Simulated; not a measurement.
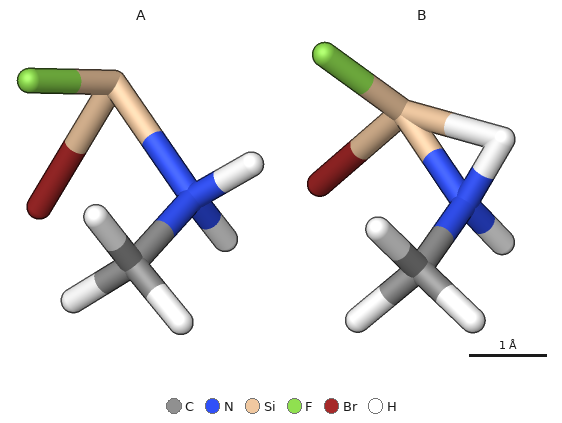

Two geometries of CH5BrFNSi, drawn at one scale. One is the start of a relaxation, the other its converged end. The picture is a stick view, seen from a free direction.

Theory: RKS PBE0-D4/def2-SVP. Settings: no spin polarisation; force threshold 0.02 eV/Å; at most 50 steps.

Question: Which of the two is the end point?

Answer: Structure A is the relaxed one. The run was meant to prepare an end point of a later path (hydrogen shift) calculation, from a guessed geometry; whether the relaxed structure still is that end point isn't judged here. The largest move after the best rigid fit is that of an H atom, 0.53 Å. Largest moves by element: H 0.53 Å, Si 0.43 Å, F 0.43 Å, Br 0.34 Å, N 0.14 Å, C 0.10 Å. Among the contacts that change: H–Si 1.798 → 2.577 Å, N–Si 1.672 → 2.080 Å, Br–Si 2.221 → 2.349 Å, F–Si 1.568 → 1.658 Å. Among the angles between lasting bonds that change: Si–N–H 79.3° → 107.3°, N–Si–F 112.1° → 89.7°, N–Si–Br 107.7° → 88.6°. Over 10 geometry steps the energy falls by 67.1 kcal/mol. The largest force component goes from 8.4 to 0.01 eV/Å.

The PBE0-D4/def2-SVP relaxation behind this (10 atoms in its input) took 16 s of wall time on 2 threads of AMD EPYC 9R45 (Zen 5), with a peak memory of 0.32 GiB. Command: `dft run input.yaml --threads 2 --pin off --max-ram 3072MiB --backend cpu --events-out ev --progress --plain --runs-dir out`. The host was shared, and the program was a development build.
